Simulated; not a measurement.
# H + FCl (HClF) radical: an exchange reaction of three atoms

How does the energy of H + FCl (the system H + ClF), spin multiplicity 2 change over two coordinates at once? A grid of runs gives the map.

Computed with an electronic-structure code. Level: UKS PBE0-D4/def2-SVPD.

### Step 1. The part H radical alone

The input, input.yaml:

```yaml
crystal:
  periodic: [false, false, false]
  atoms:
    - { symbol: H, position_ang: [0.0, 0.0, 0.0] }
magnetization:
  spin_polarized: true
  initial_magnetization: 1
basis:
  gaussian: { orbitals: def2-SVPD }
hamiltonian:
  xc: pbe0
```

Launch:

```bash
> dft run input.yaml --threads 1 --pin off --max-ram 2560MiB --backend cpu --events-out ev --progress --plain --runs-dir out
```

Standard output:

```text
Warning: RAYON_NUM_THREADS=1 ignored (pool sized by the plan → 1); use --threads N
Engine: dft, aarch64-unknown-linux-gnu
Functional definition: PBE0
  parameter a = 0.25
  parameter kappa = 0.804
  parameter beta = 0.06672455060314922
  exchange = (1 - a)*pbe_x(kappa = kappa, mu = beta*pi^2/3) + a*exact_x
  correlation = pbe_c(beta = beta)
45 factors; their error is unknown
mean field evaluation 1: about -13.6124 eV, gradient 3.3e-1 eV
mean field evaluation 2: about -13.6138 eV, gradient 2.0e-2 eV
mean field evaluation 4: about -13.6136 eV, gradient 2.1e-5 eV
mean field -13.61358885 eV, -0.5002901627 hartree, gradient 2.2e-5 eV, S^2 0.750000; 0 other end points of the search recorded, 0 dependent functions left out
reference -13.61360673 eV, -0.5002908195 hartree; 1, 0 occupied and 7, 8 virtual orbitals, 45 factors
Total energy: -13.61360673 eV, -0.5002908195 hartree
```

Run time: 0.06 s. Hardware: 1 thread of Arm Neoverse V2, shared host; peak memory 0.056 GiB.

### Step 2. Reference: ClF by itself

The input, input.yaml:

```yaml
crystal:
  periodic: [false, false, false]
  atoms:
    - { symbol: F, position_ang: [0.0, 0.0, 0.0] }
    - { symbol: Cl, position_ang: [1.62, 0.0, 0.0] }
basis:
  gaussian: { orbitals: def2-SVPD }
hamiltonian:
  xc: pbe0
  dispersion: d4
output:
  forces: true
relax:
  f_tol: 0.003
  max_steps: 120
```

Launch:

```bash
> dft run input.yaml --threads 1 --pin off --max-ram 2560MiB --backend cpu --events-out ev --progress --plain --runs-dir out
```

Standard output:

```text
Warning: RAYON_NUM_THREADS=1 ignored (pool sized by the plan → 1); use --threads N
The last accepted step is kept in <dir> (removed where the run ends without a failure and the disk answers)
[... 7 set-up lines as earlier in the session ...]
491 factors; integrals over basis functions are off by at most 4.1e-4 eV
mean field evaluation 1: about -15223.9893 eV, gradient 2.0e1 eV
mean field evaluation 2: about -15222.8378 eV, gradient 3.3e1 eV
mean field evaluation 4: about -15224.6116 eV, gradient 5.6e-1 eV
mean field evaluation 8: about -15224.6116 eV, gradient 3.4e-3 eV
mean field -15224.61157002 eV, -559.4941555858 hartree, gradient 1.6e-5 eV, S^2 0.000000; 0 other end points of the search recorded, 0 dependent functions left out
the calculation of the forces begins
reference -15224.61159952 eV, -559.4941566701 hartree; 13, 13 occupied and 37, 37 virtual orbitals, 491 factors
relax step   1: F+E_penalty+E_count = -15224.62187292 eV  Δ(F+E_penalty+E_count) = +0.000e0 eV  max|allowed force component| = 8.083e-1 eV/Å  Δτ_max = 0.0000 Å  (23 SCF iters, accepted)
these checks for a lower state are left out or cut short: starts, cluster_reference, orbital_swaps, neighbouring_geometries, increment
491 factors; integrals over basis functions are off by at most 4.2e-4 eV
mean field evaluation 16: about -15224.6180 eV, gradient 1.1e-2 eV
mean field -15224.61798536 eV, -559.4943913451 hartree, gradient 8.7e-6 eV, S^2 0.000000; 0 other end points of the search recorded, 0 dependent functions left out
the calculation of the forces begins
reference -15224.61801491 eV, -559.4943924313 hartree; 13, 13 occupied and 37, 37 virtual orbitals, 491 factors
relax step   2: F+E_penalty+E_count = -15224.62828574 eV  Δ(F+E_penalty+E_count) = -6.413e-3 eV  max|allowed force component| = 4.759e-1 eV/Å  Δτ_max = 0.0050 Å  (23 SCF iters, accepted)
these checks for a lower state are left out or cut short: starts, cluster_reference, orbital_swaps, neighbouring_geometries, increment
491 factors; integrals over basis functions are off by at most 4.3e-4 eV
mean field -15224.62158820 eV, -559.4945237472 hartree, gradient 9.0e-6 eV, S^2 0.000000; 0 other end points of the search recorded, 0 dependent functions left out
the calculation of the forces begins
reference -15224.62161783 eV, -559.4945248360 hartree; 13, 13 occupied and 37, 37 virtual orbitals, 491 factors
relax step   3: F+E_penalty+E_count = -15224.63188483 eV  Δ(F+E_penalty+E_count) = -3.599e-3 eV  max|allowed force component| = 2.357e-2 eV/Å  Δτ_max = 0.0073 Å  (23 SCF iters, accepted)
these checks for a lower state are left out or cut short: starts, cluster_reference, orbital_swaps, neighbouring_geometries, increment
491 factors; integrals over basis functions are off by at most 4.3e-4 eV
mean field -15224.62159193 eV, -559.4945238843 hartree, gradient 1.9e-5 eV, S^2 0.000000; 0 other end points of the search recorded, 0 dependent functions left out
the calculation of the forces begins
reference -15224.62162157 eV, -559.4945249734 hartree; 13, 13 occupied and 37, 37 virtual orbitals, 491 factors
relax step   4: F+E_penalty+E_count = -15224.63188819 eV  Δ(F+E_penalty+E_count) = -3.360e-6 eV  max|allowed force component| = 1.882e-2 eV/Å  Δτ_max = 0.0007 Å  (19 SCF iters, accepted)
these checks for a lower state are left out or cut short: starts, cluster_reference, orbital_swaps, neighbouring_geometries, increment
491 factors; integrals over basis functions are off by at most 4.3e-4 eV
mean field evaluation 32: about -15224.6216 eV, gradient 4.1e-2 eV
mean field -15224.62159775 eV, -559.4945240982 hartree, gradient 1.6e-5 eV, S^2 0.000000; 0 other end points of the search recorded, 0 dependent functions left out
the calculation of the forces begins
reference -15224.62162739 eV, -559.4945251872 hartree; 13, 13 occupied and 37, 37 virtual orbitals, 491 factors
relax step   5: F+E_penalty+E_count = -15224.63189418 eV  Δ(F+E_penalty+E_count) = -5.987e-6 eV  max|allowed force component| = 8.328e-6 eV/Å  Δτ_max = 0.0003 Å  (18 SCF iters, accepted)
491 factors; integrals over basis functions are off by at most 4.3e-4 eV
mean field -15224.62159775 eV, -559.4945240982 hartree, gradient 1.6e-5 eV, S^2 0.000000; 1 other end points of the search recorded, 0 dependent functions left out
the calculation of the forces begins
reference -15224.62162739 eV, -559.4945251872 hartree; 13, 13 occupied and 37, 37 virtual orbitals, 491 factors
Total energy: -15224.63192381 eV, -559.4949035740 hartree
Atom 0 at    -0.012697    -0.000000     0.000000 Å, force    -0.000008    -0.000000    -0.000000 eV/Å
Atom 1 at     1.632697     0.000000    -0.000000 Å, force     0.000008     0.000000     0.000000 eV/Å
Dipole moment:     0.196089     0.000000    -0.000000 e Å
```

It took 2.9 s on 1 thread of Arm Neoverse V2, shared host; peak memory 0.088 GiB.

Step by step:

```
step  energy from step 1 (eV)  largest force component (eV/Å)
   1                   0.0000                          0.8083
   2                  -0.0064                          0.4759
   3                  -0.0100                          0.0236
   4                  -0.0100                          0.0188
   5                  -0.0100                          0.0000
```

The bond:

```
  bond  before (Å)  after (Å)  change (Å)
F1–Cl2       1.620      1.645      +0.025
```

### Step 3. Plan of the scan

First coordinate, distance H1–F2: 17 values from 0.728 to 3.128 Å. Second coordinate, distance F2–Cl3: 17 values from 1.296 to 3.696 Å.

Nothing else is relaxed (the angle H1–F2–Cl3 is fixed at 140 degrees). Energies count from H far from the relaxed FCl (each part in its own basis). Points are written as (first, second).

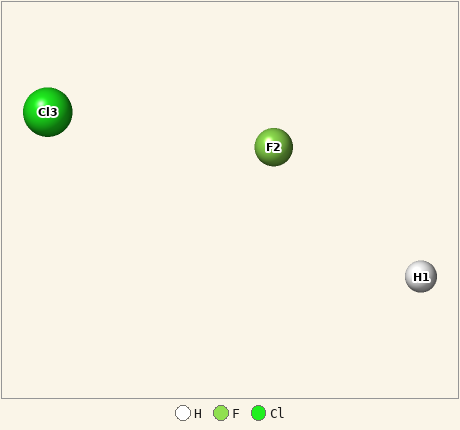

The geometry at (2.560 Å, 3.314 Å).

Of the runs on the grid, 3 are shown in the steps below; the others differ only in the two coordinates.

### Step 4. Point (2.560 Å, 3.314 Å)

The input, input.yaml:

```yaml
crystal:
  periodic: [false, false, false]
  atoms:
    - { symbol: H, position_ang: [-2.56, 0.0, 0.0] }
    - { symbol: F, position_ang: [0.0, 0.0, 0.0] }
    - { symbol: Cl, position_ang: [2.538671, 2.130198, 0.0] }
magnetization:
  spin_polarized: true
  initial_magnetization: 1
basis:
  gaussian: { orbitals: def2-SVPD }
hamiltonian:
  xc: pbe0
  dispersion: d4
output:
  forces: true
```

Launch:

```bash
> dft run input.yaml --threads 1 --pin off --max-ram 2560MiB --backend cpu --events-out ev --progress --plain --runs-dir out
```

Standard output:

```text
Warning: RAYON_NUM_THREADS=1 ignored (pool sized by the plan → 1); use --threads N
[... 7 set-up lines as earlier in the session ...]
545 factors; integrals over basis functions are off by at most 5.5e-4 eV
mean field evaluation 1: about -15227.3979 eV, gradient 3.4e1 eV
mean field evaluation 2: about -15102.9483 eV, gradient 1.5e2 eV
mean field evaluation 4: about -15231.9491 eV, gradient 1.5e1 eV
mean field evaluation 8: about -15231.9491 eV, gradient 1.5e1 eV
mean field evaluation 16: about -15236.0497 eV, gradient 9.1e-2 eV
mean field evaluation 32: about -15236.0529 eV, gradient 5.3e-8 eV
mean field evaluation 64: about -15235.8050 eV, gradient 8.4e-1 eV
mean field evaluation 96: about -15236.0476 eV, gradient 6.9e-2 eV
mean field evaluation 128: about -15235.8461 eV, gradient 8.4e-3 eV
mean field evaluation 160: about -15235.8832 eV, gradient 4.4e0 eV
mean field -15236.05286745 eV, -559.9146155113 hartree, gradient 1.6e-8 eV, S^2 1.633276; 11 other end points of the search recorded, 0 dependent functions left out
the calculation of the forces begins
reference -15236.05290316 eV, -559.9146168234 hartree; 14, 13 occupied and 44, 45 virtual orbitals, 545 factors
Total energy: -15236.06304164 eV, -559.9149894056 hartree
Atom 0 at    -2.560000     0.000000     0.000000 Å, force     0.492637     0.001233    -0.000000 eV/Å
Atom 1 at     0.000000     0.000000     0.000000 Å, force    -0.445766     0.036853     0.000000 eV/Å
Atom 2 at     2.538671     2.130198     0.000000 Å, force    -0.046871    -0.038086    -0.000000 eV/Å
Dipole moment:    -0.241540    -0.000065    -0.000000 e Å
```

Run time: 15 s. Hardware: 1 thread of Arm Neoverse V2, shared host; peak memory 0.12 GiB.

Energy on the map's scale: 2.2 eV.

### Step 5. The run at (0.889 Å, 2.771 Å)

The input, input.yaml:

```yaml
crystal:
  periodic: [false, false, false]
  atoms:
    - { symbol: H, position_ang: [-0.889, 0.0, 0.0] }
    - { symbol: F, position_ang: [0.0, 0.0, 0.0] }
    - { symbol: Cl, position_ang: [2.122709, 1.781164, 0.0] }
magnetization:
  spin_polarized: true
  initial_magnetization: 1
basis:
  gaussian: { orbitals: def2-SVPD }
hamiltonian:
  xc: pbe0
  dispersion: d4
output:
  forces: true
```

Launch:

```bash
> dft run input.yaml --threads 1 --pin off --max-ram 2560MiB --backend cpu --events-out ev --progress --plain --runs-dir out
```

Standard output:

```text
Warning: RAYON_NUM_THREADS=1 ignored (pool sized by the plan → 1); use --threads N
[... 7 set-up lines as earlier in the session ...]
545 factors; integrals over basis functions are off by at most 9.4e-4 eV
mean field evaluation 1: about -15240.4649 eV, gradient 2.1e1 eV
mean field evaluation 2: about -15239.0630 eV, gradient 3.0e1 eV
mean field evaluation 4: about -15241.7876 eV, gradient 3.6e-1 eV
mean field evaluation 8: about -15241.8110 eV, gradient 1.5e-2 eV
mean field evaluation 16: about -15241.8112 eV, gradient 3.5e-3 eV
mean field evaluation 32: about -15241.7523 eV, gradient 2.8e-1 eV
mean field -15241.81117395 eV, -560.1262293720 hartree, gradient 7.6e-7 eV, S^2 0.752860; 4 other end points of the search recorded, 0 dependent functions left out
the calculation of the forces begins
reference -15241.81120401 eV, -560.1262304766 hartree; 14, 13 occupied and 44, 45 virtual orbitals, 545 factors
Total energy: -15241.82407731 eV, -560.1267035617 hartree
Atom 0 at    -0.889000     0.000000     0.000000 Å, force    -2.188892     0.039311    -0.000000 eV/Å
Atom 1 at     0.000000     0.000000     0.000000 Å, force     2.173151    -0.068983     0.000000 eV/Å
Atom 2 at     2.122709     1.781164     0.000000 Å, force     0.015741     0.029672     0.000000 eV/Å
Dipole moment:    -0.430227    -0.054305     0.000000 e Å
```

It took 3.6 s on 1 thread of Arm Neoverse V2, shared host; peak memory 0.11 GiB.

Energy on the map's scale: −3.6 eV.

### Step 6. Point (2.031 Å, 1.568 Å)

The input, input.yaml:

```yaml
crystal:
  periodic: [false, false, false]
  atoms:
    - { symbol: H, position_ang: [-2.031, 0.0, 0.0] }
    - { symbol: F, position_ang: [0.0, 0.0, 0.0] }
    - { symbol: Cl, position_ang: [1.201158, 1.007891, 0.0] }
magnetization:
  spin_polarized: true
  initial_magnetization: 1
basis:
  gaussian: { orbitals: def2-SVPD }
hamiltonian:
  xc: pbe0
  dispersion: d4
output:
  forces: true
```

Launch:

```bash
> dft run input.yaml --threads 1 --pin off --max-ram 2560MiB --backend cpu --events-out ev --progress --plain --runs-dir out
```

Standard output:

```text
Warning: RAYON_NUM_THREADS=1 ignored (pool sized by the plan → 1); use --threads N
[... 7 set-up lines as earlier in the session ...]
545 factors; integrals over basis functions are off by at most 8.1e-4 eV
mean field evaluation 1: about -15237.3050 eV, gradient 1.3e1 eV
mean field evaluation 2: about -15237.0148 eV, gradient 1.8e1 eV
mean field evaluation 4: about -15237.9977 eV, gradient 5.4e-1 eV
mean field evaluation 8: about -15238.0369 eV, gradient 5.2e-2 eV
mean field evaluation 16: about -15238.0370 eV, gradient 1.9e-4 eV
mean field -15238.03696974 eV, -559.9875299256 hartree, gradient 1.7e-5 eV, S^2 0.750649; 0 other end points of the search recorded, 0 dependent functions left out
the calculation of the forces begins
reference -15238.03700245 eV, -559.9875311275 hartree; 14, 13 occupied and 44, 45 virtual orbitals, 545 factors
Total energy: -15238.05511668 eV, -559.9881968132 hartree
Atom 0 at    -2.031000     0.000000     0.000000 Å, force    -0.347031    -0.024074    -0.000000 eV/Å
Atom 1 at     0.000000     0.000000     0.000000 Å, force    -2.057521    -1.952878    -0.000000 eV/Å
Atom 2 at     1.201158     1.007891     0.000000 Å, force     2.404551     1.976952     0.000000 eV/Å
Dipole moment:     0.132281     0.092836    -0.000000 e Å
```

Run time: 1.4 s. Hardware: 1 thread of Arm Neoverse V2, shared host; peak memory 0.11 GiB.

On the map this point reads 0.19 eV.

### Step 7. Energy over the grid

289 points were computed. Energies in eV, from H far from the relaxed FCl (each part in its own basis); the table lists every other line.

```tsv
distance F2–Cl3 (Å) ↓, distance H1–F2 (Å) →	0.728	0.889	1.124	1.399	1.703	2.031	2.379	2.746	3.128
3.696	−1.7	−3.5	−2.8	−0.9	0.8	1.7	2.1	2.3	2.3
3.314	−1.7	−3.6	−2.8	−1.0	0.8	1.7	2.1	2.3	2.3
2.947	−1.7	−3.6	−2.8	−1.0	0.8	1.6	2.0	2.2	2.3
2.599	−1.7	−3.6	−2.8	−1.0	0.7	1.5	1.9	2.1	2.1
2.271	−1.5	−3.4	−2.7	−0.9	0.6	1.3	1.6	1.8	1.8
1.967	−0.7	−2.7	−2.1	−0.6	0.4	0.7	0.8	0.9	0.9
1.692	1.4	−0.7	−0.5	0.1	0.2	0.1	0.0	0.0	0.0
1.457	5.7	3.2	2.3	1.6	1.1	0.9	0.8	0.8	0.8
1.296	10.8	7.9	6.1	4.8	4.1	3.8	3.7	3.7	3.7
```

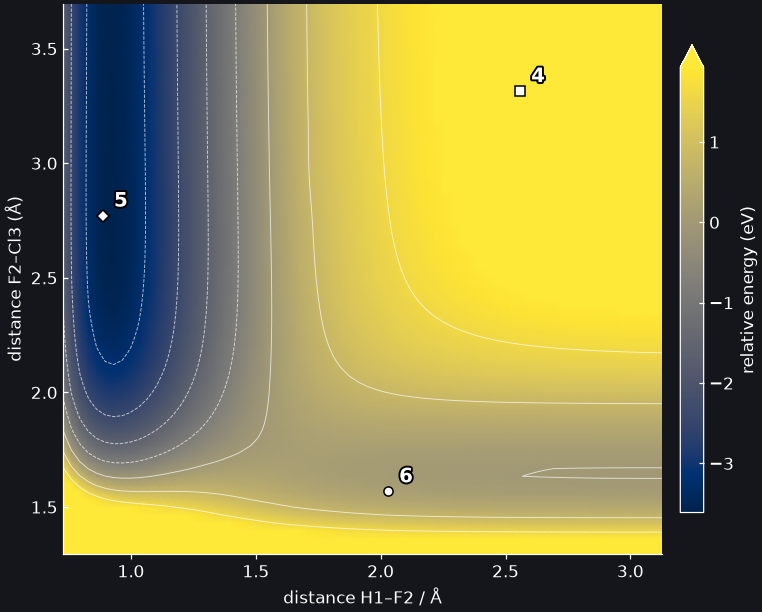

The map; numbers mark the steps of this session that print a point's run. Drawn: a smooth colour map, one colour for all values above the top of the scale.

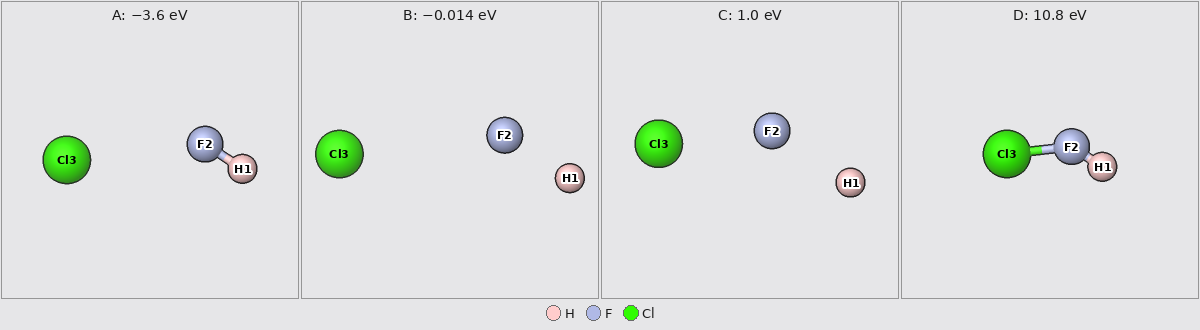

Structures on the grid, at one scale: A at (0.889 Å, 2.771 Å); B at (1.547 Å, 3.314 Å); C at (1.864 Å, 2.271 Å); D at (0.728 Å, 1.296 Å).

The dipole moment (D) at each point:

```tsv
distance F2–Cl3 (Å) ↓, distance H1–F2 (Å) →	0.728	0.889	1.124	1.399	1.703	2.031	2.379	2.746	3.128
3.696	1.59	1.86	2.29	2.79	2.81	2.13	1.48	0.88	0.34
3.314	1.63	1.91	2.34	2.86	2.90	2.17	1.49	0.65	0.26
2.947	1.71	2.00	2.46	2.99	3.06	2.22	1.44	0.48	0.68
2.599	1.89	2.20	2.68	3.24	3.10	2.14	1.17	1.11	1.37
2.271	2.24	2.57	3.07	3.51	2.84	1.60	0.77	0.83	1.15
1.967	2.82	3.14	3.48	3.09	1.52	0.68	1.06	1.42	1.57
1.692	3.56	3.67	3.00	0.99	0.56	0.95	1.05	1.07	1.07
1.457	3.59	2.61	0.48	0.67	0.62	0.44	0.34	0.30	0.28
1.296	1.26	0.74	1.03	0.67	0.32	0.37	0.47	0.51	0.53
```

The ⟨S²⟩ (ħ²) at each point:

```
distance F2–Cl3 (Å) ↓, distance H1–F2 (Å) →  0.728  0.889  1.124  1.399  1.703  2.031  2.379  2.746  3.128
                                      3.696   0.75   0.75   0.75   0.75   1.03   1.41   1.58   1.68   1.73
                                      3.314   0.75   0.75   0.75   0.75   1.02   1.40   1.58   1.68   1.73
                                      2.947   0.75   0.75   0.75   0.75   1.01   1.39   1.57   1.70   1.74
                                      2.599   0.75   0.75   0.75   0.75   1.00   1.34   1.51   1.72   1.75
                                      2.271   0.75   0.75   0.75   0.76   0.96   1.18   1.29   1.34   1.37
                                      1.967   0.75   0.75   0.75   0.78   0.86   0.84   0.78   0.76   0.75
                                      1.692   0.75   0.75   0.76   0.77   0.76   0.75   0.75   0.75   0.75
                                      1.457   0.75   0.75   0.76   0.75   0.75   0.75   0.75   0.75   0.75
                                      1.296   0.75   0.75   0.75   0.75   0.75   0.75   0.75   0.75   0.75
```

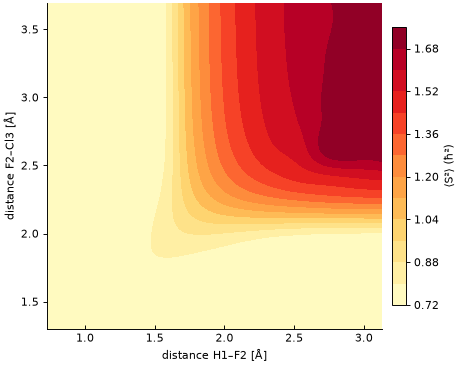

The ⟨S²⟩ over the grid. In the figure: filled contours.

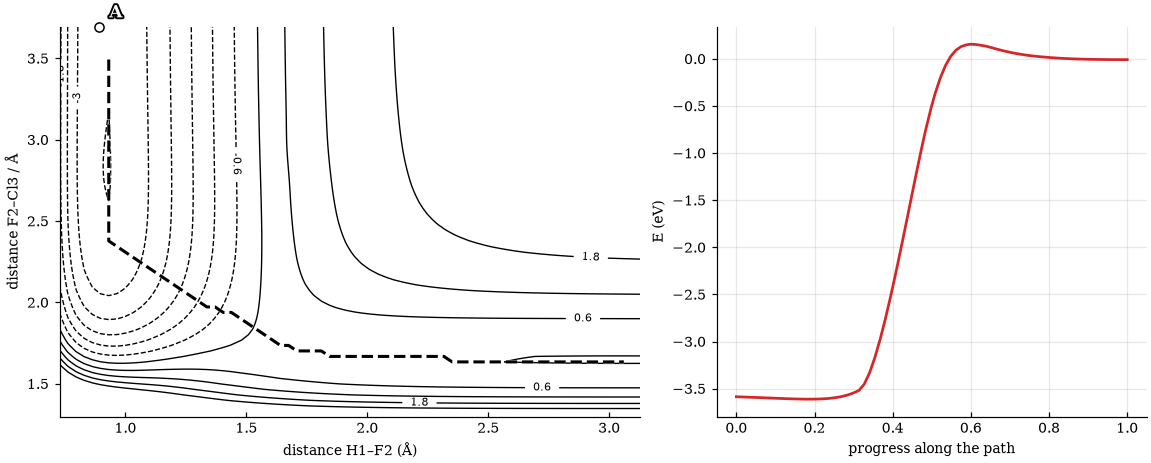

The easiest path on the interpolated surface, from its minimum near A. Drawn: contour lines labelled in eV, a line along the lowest path, the energy along the path at the right. Between grid points the surface is interpolated.

### Step 8. What came out

| quantity | value |
| --- | --- |
| lowest point | (0.889 Å, 2.771 Å), −3.6 eV |
| highest computed point | (0.728 Å, 1.296 Å), 14.4 eV above the lowest |
| dipole moment (D) | 0.10 at (2.203 Å, 1.361 Å) to 3.83 at (0.728 Å, 1.568 Å); 2.08 at the lowest point |
| ⟨S²⟩ (ħ²) | 0.75 at (2.560 Å, 1.296 Å) to 1.75 at (3.128 Å, 2.599 Å); 0.75 at the lowest point |
| time for the whole task | 29 min on 1 thread, shared host |

What this shows: The lowest computed point is at (0.889 Å, 2.771 Å), −3.6 eV from H far from the relaxed FCl (each part in its own basis). The highest computed point, (0.728 Å, 1.296 Å), lies 14.4 eV above the lowest. Two valleys reach the map's edge, at (0.889 Å, 3.696 Å) and at (3.128 Å, 1.692 Å). On the interpolated surface the pass between them lies about 3.7 eV above the first of these points and 0.16 eV above the second.
